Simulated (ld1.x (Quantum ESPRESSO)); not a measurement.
**Tb: generating and testing a PAW potential**

Aim: build the potential from the settings below, then test how well it stands in for the atom: other configurations, scattering, ghost states and the plane-wave cutoff that it needs.

Method: ld1.x (Quantum ESPRESSO) 7.5, PBE, scalar-relativistic.

**1. The design**

The settings as typed:

* element: terbium (Tb, Z = 65)
* type: PAW
* frozen core: [Kr] 4d10
* valence charge: 19
* reference configuration: 4f9 5s2 5p6 5d0 6s1 6p0 (charge +1)
* partial waves: 5s (bound): rcut 1.80, rcutus 2.10 bohr; 6s (bound): rcut 1.80, rcutus 2.10 bohr; 5p (bound): rcut 2.10, rcutus 2.35 bohr; 6p (bound, empty): rcut 2.10, rcutus 2.35 bohr; 5d (bound, empty): rcut 2.40, rcutus 2.90 bohr; 5d channel at 2.65 Ry: rcut 2.40, rcutus 2.90 bohr; 4f (bound): rcut 1.00, rcutus 1.15 bohr; 4f channel at 2.15 Ry: rcut 1.00, rcutus 1.15 bohr
* local potential: all-electron potential smoothed inside 1.85 bohr (lloc = -1)
* core correction: Bessel-smoothed model core, default radius (core density twice the valence density)
* augmentation charge: BG, radius 1.05 bohr

**2. Generating the potential**

File Tb.in:

```
 &input
   title='Tb', zed=65., rel=1, dft='PBE', iswitch=3,
   config='[Xe] 4f9 5d0 6s1 6p0',
   nld=4, rlderiv=3.15, eminld=-6.0, emaxld=5.0, deld=0.02
 /
 &inputp
   pseudotype=3, lpaw=.true., tm=.true., lloc=-1, rcloc=1.85,
   nlcc=.true., new_core_ps=.true.,
   which_augfun='BG', rmatch_augfun=1.05,
   file_pseudopw='Tb.UPF', file_wfcaegen='ae.wfc', file_wfcncgen='nc.wfc', file_beta='beta', file_chi='chi', file_wfcusgen='us.wfc'
 /
8
5S  1  0   2.00   0.00  1.80  2.10  0.0
6S  2  0   1.00   0.00  1.80  2.10  0.0
5P  2  1   6.00   0.00  2.10  2.35  0.0
6P  3  1   0.00   0.00  2.10  2.35  0.0
5D  3  2   0.00   0.00  2.40  2.90  0.0
5D  3  2   0.00   2.65  2.40  2.90  0.0
4F  4  3   9.00   0.00  1.00  1.15  0.0
4F  4  3   0.00   2.15  1.00  1.15  0.0
 &test
   configts(1)='4f9 5s2 5p6 5d0 6s1 6p0'
 /
```

The run is started by

```console
$ ld1.x < Tb.in > Tb.out
```

The output, Tb.out (without the banner and most projector matrices):

```text
     Program LD1 v.7.5
     --------------------------- All-electron run ----------------------------

     Tb
     scalar relativistic calculation

     atomic number is 65.00
     dft =PBE   lsd =0 sic =0 latt =0  beta=0.20 tr2=1.0E-14
     Exchange-correlation= PBE
                           (   1   4   3   4   0   0   0)
     mesh =1263 r(mesh) =  99.54529 a.u. xmin = -7.00 dx = 0.01250
     1 Ry =  13.60569312 eV, c = 137.03599908

     n l     nl                  e(Ry)          e(Ha)          e(eV)
     1 0     1S 1( 2.00)     -3812.2747     -1906.1374    -51868.6402
     2 0     2S 1( 2.00)      -632.3376      -316.1688     -8603.3907
     2 1     2P 1( 6.00)      -561.8954      -280.9477     -7644.9768
     3 0     3S 1( 2.00)      -140.6092       -70.3046     -1913.0856
     3 1     3P 1( 6.00)      -118.8893       -59.4447     -1617.5719
     4 0     4S 1( 2.00)       -28.2206       -14.1103      -383.9615
     4 1     4P 1( 6.00)       -21.0719       -10.5359      -286.6977
     3 2     3D 1(10.00)       -90.6086       -45.3043     -1232.7933
     5 0     5S 1( 2.00)        -3.9616        -1.9808       -53.8999
     5 1     5P 1( 6.00)        -2.2953        -1.1477       -31.2295
     4 2     4D 1(10.00)       -11.2643        -5.6321      -153.2584
     4 3     4F 1( 9.00)        -0.6895        -0.3447        -9.3805
     5 2     5D 1( 0.00)        -0.5113        -0.2557        -6.9569
     6 0     6S 1( 1.00)        -0.6423        -0.3211        -8.7389
     6 1     6P 1( 0.00)        -0.3968        -0.1984        -5.3983

     final scf error:  7.2E-15 reached in  36 iterations

     Etot =  -23417.437082 Ry,  -11708.718541 Ha, -318610.462665 eV

     Ekin =   25206.524137 Ry,   12603.262069 Ha,  342952.232110 eV
     Encl =  -57201.771367 Ry,  -28600.885684 Ha, -778269.747315 eV
     Eh   =    9089.275692 Ry,    4544.637846 Ha,  123665.895782 eV
     Exc  =    -511.465544 Ry,    -255.732772 Ha,   -6958.843241 eV

     normalization and overlap integrals

     s(1S/1S) =  1.000000  <r> =   0.0215  <r2> =    0.0006  r(max) =   0.0136
     s(2S/2S) =  1.000000  <r> =   0.0915  <r2> =    0.0099  r(max) =   0.0772
     s(2P/2P) =  1.000000  <r> =   0.0809  <r2> =    0.0080  r(max) =   0.0632
     s(3S/3S) =  1.000000  <r> =   0.2393  <r2> =    0.0655  r(max) =   0.2205
     s(3P/3P) =  1.000000  <r> =   0.2381  <r2> =    0.0657  r(max) =   0.2150
     s(4S/4S) =  1.000000  <r> =   0.5415  <r2> =    0.3309  r(max) =   0.5031
     s(4P/4P) =  1.000000  <r> =   0.5737  <r2> =    0.3744  r(max) =   0.5289
     s(3D/3D) =  1.000000  <r> =   0.2165  <r2> =    0.0551  r(max) =   0.1761
     s(5S/5S) =  1.000000  <r> =   1.3264  <r2> =    1.9816  r(max) =   1.1772
     s(5P/5P) =  1.000000  <r> =   1.5692  <r2> =    2.8039  r(max) =   1.3507
     s(4D/4D) =  1.000000  <r> =   0.6238  <r2> =    0.4518  r(max) =   0.5491
     s(4F/4F) =  1.000000  <r> =   0.9024  <r2> =    1.1244  r(max) =   0.5561
     s(5D/5D) =  1.000000  <r> =   2.8017  <r2> =    9.4904  r(max) =   2.0403
     s(6S/6S) =  1.000000  <r> =   3.7629  <r2> =   15.9404  r(max) =   3.2809
     s(6P/6P) =  1.000000  <r> =   4.8689  <r2> =   26.6878  r(max) =   4.2657

     ------------------------ End of All-electron run ------------------------

     --------------------- Generating PAW atomic setup --------------------

      Generating local potential from pseudized AE potential:
      Matching radius rcloc =   1.8500

      Local pseudo, rcloc= 1.869 Estimated cut-off energy=     6.98 Ry

      Computing core charge for nlcc:

       r > 0.79 : true rho core
      Core charge pseudized with two Bessel functions
      Integrated core pseudo-charge :  26.69
      Wfc-us  5S rcutus= 2.118  Estimated cut-off energy=    12.25 Ry
      Wfc-us  6S rcutus= 2.118  Estimated cut-off energy=    24.69 Ry
      Wfc-us  5P rcutus= 2.341  Estimated cut-off energy=    15.39 Ry
      Wfc-us  6P rcutus= 2.341  Estimated cut-off energy=    28.08 Ry
      Wfc-us  5D rcutus= 2.932  Estimated cut-off energy=    13.30 Ry
      Wfc-us  5D rcutus= 2.932  Estimated cut-off energy=    13.08 Ry
      Wfc-us  4F rcutus= 1.163  Estimated cut-off energy=   116.65 Ry
      Wfc-us  4F rcutus= 1.163  Estimated cut-off energy=   180.17 Ry

     Required augmentation: BG   radius:    1.050000
     Message from routine us2paw:
     WARNING: using Bloechl style augmentation functions is not a good idea, as analytical overlap are not implemented in pwscf: use BESSEL or GAUSS instead.
     Message from routine us2paw:
     WARNING: using Bloechl style augmentation functions is not a good idea, as analytical overlap are not implemented in pwscf: use BESSEL or GAUSS instead.
     Message from routine us2paw:
     WARNING: using Bloechl style augmentation functions is not a good idea, as analytical overlap are not implemented in pwscf: use BESSEL or GAUSS instead.
     Message from routine us2paw:
     WARNING: using Bloechl style augmentation functions is not a good idea, as analytical overlap are not implemented in pwscf: use BESSEL or GAUSS instead.
     [... 1 repeated line left out ...]
     WARNING: using Bloechl style augmentation functions is not a good idea, as analytical overlap are not implemented in pwscf: use BESSEL or GAUSS instead.
     [... 1 repeated line left out ...]
     WARNING: using Bloechl style augmentation functions is not a good idea, as analytical overlap are not implemented in pwscf: use BESSEL or GAUSS instead.
     [... 1 repeated line left out ...]
     WARNING: using Bloechl style augmentation functions is not a good idea, as analytical overlap are not implemented in pwscf: use BESSEL or GAUSS instead.
     [... 1 repeated line left out ...]
     WARNING: using Bloechl style augmentation functions is not a good idea, as analytical overlap are not implemented in pwscf: use BESSEL or GAUSS instead.
     [... 1 repeated line left out ...]
     WARNING: using Bloechl style augmentation functions is not a good idea, as analytical overlap are not implemented in pwscf: use BESSEL or GAUSS instead.
     [... 1 repeated line left out ...]
     WARNING: using Bloechl style augmentation functions is not a good idea, as analytical overlap are not implemented in pwscf: use BESSEL or GAUSS instead.
     [... 1 repeated line left out ...]
     WARNING: using Bloechl style augmentation functions is not a good idea, as analytical overlap are not implemented in pwscf: use BESSEL or GAUSS instead.
     [... 1 repeated line left out ...]
     WARNING: using Bloechl style augmentation functions is not a good idea, as analytical overlap are not implemented in pwscf: use BESSEL or GAUSS instead.
     [... 1 repeated line left out ...]
     WARNING: using Bloechl style augmentation functions is not a good idea, as analytical overlap are not implemented in pwscf: use BESSEL or GAUSS instead.
     [... 1 repeated line left out ...]
     WARNING: using Bloechl style augmentation functions is not a good idea, as analytical overlap are not implemented in pwscf: use BESSEL or GAUSS instead.
     [... 1 repeated line left out ...]
     WARNING: using Bloechl style augmentation functions is not a good idea, as analytical overlap are not implemented in pwscf: use BESSEL or GAUSS instead.
     [... 1 repeated line left out ...]
     WARNING: using Bloechl style augmentation functions is not a good idea, as analytical overlap are not implemented in pwscf: use BESSEL or GAUSS instead.
     [... 1 repeated line left out ...]
     WARNING: using Bloechl style augmentation functions is not a good idea, as analytical overlap are not implemented in pwscf: use BESSEL or GAUSS instead.
     [... 1 repeated line left out ...]
     WARNING: using Bloechl style augmentation functions is not a good idea, as analytical overlap are not implemented in pwscf: use BESSEL or GAUSS instead.
     [... 1 repeated line left out ...]
     WARNING: using Bloechl style augmentation functions is not a good idea, as analytical overlap are not implemented in pwscf: use BESSEL or GAUSS instead.
     [... 1 repeated line left out ...]
     WARNING: using Bloechl style augmentation functions is not a good idea, as analytical overlap are not implemented in pwscf: use BESSEL or GAUSS instead.
     [... 1 repeated line left out ...]
     WARNING: using Bloechl style augmentation functions is not a good idea, as analytical overlap are not implemented in pwscf: use BESSEL or GAUSS instead.
     [... 1 repeated line left out ...]
     WARNING: using Bloechl style augmentation functions is not a good idea, as analytical overlap are not implemented in pwscf: use BESSEL or GAUSS instead.
     [... 1 repeated line left out ...]
     WARNING: using Bloechl style augmentation functions is not a good idea, as analytical overlap are not implemented in pwscf: use BESSEL or GAUSS instead.
     [... 1 repeated line left out ...]
     WARNING: using Bloechl style augmentation functions is not a good idea, as analytical overlap are not implemented in pwscf: use BESSEL or GAUSS instead.
     [... 1 repeated line left out ...]
     WARNING: using Bloechl style augmentation functions is not a good idea, as analytical overlap are not implemented in pwscf: use BESSEL or GAUSS instead.
     [... 1 repeated line left out ...]
     WARNING: using Bloechl style augmentation functions is not a good idea, as analytical overlap are not implemented in pwscf: use BESSEL or GAUSS instead.
     [... 1 repeated line left out ...]
     WARNING: using Bloechl style augmentation functions is not a good idea, as analytical overlap are not implemented in pwscf: use BESSEL or GAUSS instead.
     [... 1 repeated line left out ...]
     WARNING: using Bloechl style augmentation functions is not a good idea, as analytical overlap are not implemented in pwscf: use BESSEL or GAUSS instead.
     [... 1 repeated line left out ...]
     WARNING: using Bloechl style augmentation functions is not a good idea, as analytical overlap are not implemented in pwscf: use BESSEL or GAUSS instead.
     Gaussians generated with zeta:    29.988662

     Estimated PAW energy = -728.022066 Ryd

     The PAW screened D coefficients
     6.86160     3.58991     0.00000     0.00000     0.00000     0.00000
     0.00000     0.00000
     3.58991     1.69265     0.00000     0.00000     0.00000     0.00000
     0.00000     0.00000
     0.00000     0.00000     0.75063     0.76971     0.00000     0.00000
     0.00000     0.00000
     0.00000     0.00000     0.76971     0.35010     0.00000     0.00000
     0.00000     0.00000
     0.00000     0.00000     0.00000     0.00000    -0.00949     0.01279
     0.00000     0.00000
     0.00000     0.00000     0.00000     0.00000     0.01279     0.39910
     0.00000     0.00000
     0.00000     0.00000     0.00000     0.00000     0.00000     0.00000
    -5.60788    -3.53632
     0.00000     0.00000     0.00000     0.00000     0.00000     0.00000
    -3.53632    -3.15235

     The PAW descreened D coefficients (US)
    -8.83923    -5.66538     0.00000     0.00000     0.00000     0.00000
     0.00000     0.00000
    -5.66538    -3.30595     0.00000     0.00000     0.00000     0.00000
     0.00000     0.00000
     0.00000     0.00000     1.27815    -2.66795     0.00000     0.00000
     0.00000     0.00000
     0.00000     0.00000    -2.66795    -2.22879     0.00000     0.00000
     0.00000     0.00000
     0.00000     0.00000     0.00000     0.00000     3.12219     5.19309
     0.00000     0.00000
     0.00000     0.00000     0.00000     0.00000     5.19309     4.08272
     0.00000     0.00000
     0.00000     0.00000     0.00000     0.00000     0.00000     0.00000
     4.68304     2.32268
     0.00000     0.00000     0.00000     0.00000     0.00000     0.00000
     2.32268     0.13025

     ------------------- End of pseudopotential generation -------------------

     [... the all-electron block is printed once more ...]


     Computing logarithmic derivative in   3.14050
     Computing logarithmic derivative in   3.14050
     Computing the partial wave expansion
     R is outside the sphere for l=    0 j= 0.00
     R is outside the sphere for l=    0 j= 0.00
     R is outside the sphere for l=    1 j= 0.00
     R is outside the sphere for l=    1 j= 0.00
     R is outside the sphere for l=    2 j= 0.00
     R is outside the sphere for l=    2 j= 0.00
     R is outside the sphere for l=    3 j= 0.00
     R is outside the sphere for l=    3 j= 0.00

     ---------------------- Testing the pseudopotential ----------------------

     Tb
     scalar relativistic calculation

     atomic number is 65.00   valence charge is 19.00
     dft = SLA  PW   PBX  PBC   lsd =0 sic =0 latt =0  beta=0.20 tr2=1.0E-14
     mesh =1263 r(mesh) =  99.54529 xmin = -7.00 dx = 0.01250

     n l     nl             e AE (Ry)        e PS (Ry)    De AE-PS (Ry)
     4 3     4F   1( 9.00)       -0.68946       -0.68950        0.00005
     1 0     5S   1( 2.00)       -3.96157       -3.96155       -0.00002
     2 1     5P   1( 6.00)       -2.29533       -2.29534        0.00001
     3 2     5D   1( 0.00)       -0.51132       -0.51134        0.00001
     2 0     6S   1( 1.00)       -0.64230       -0.64229       -0.00001
     3 1     6P   1( 0.00)       -0.39677       -0.39677       -0.00000

     eps = 6.8E-16  iter = 10

     Etot =  -23417.437082 Ry,  -11708.718541 Ha, -318610.462665 eV
     Etotps =  -728.022068 Ry,    -364.011034 Ha,   -9905.244838 eV

     Ekin =     492.476600 Ry,     246.238300 Ha,    6700.485486 eV
     Encl =    -944.872869 Ry,    -472.436435 Ha,  -12855.650297 eV
     Ehrt =     235.839632 Ry,     117.919816 Ha,    3208.761659 eV
     Ecxc =    -511.465430 Ry,    -255.732715 Ha,   -6958.841686 eV
     (Ecc =    -101.669502 Ry,     -50.834751 Ha,   -1383.284047 eV)

     ---------------------- End of pseudopotential test ----------------------
```

Run time: 2.8 s. Hardware: 1 thread, shared host. This counts the later configuration tests of the new file too.

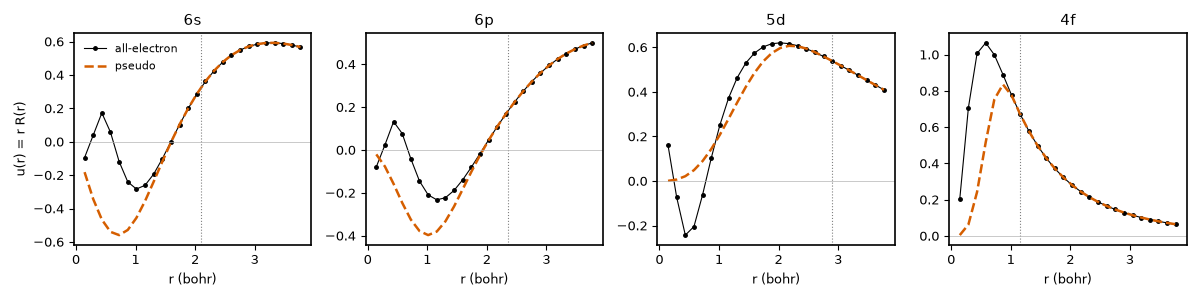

All-electron and pseudo partial waves (6s, 6p, 5d, 4f), with the matching radii dotted. The curves join 26 sampled radii, too few to resolve the innermost nodes.

(Continued in part 2 of 2.)
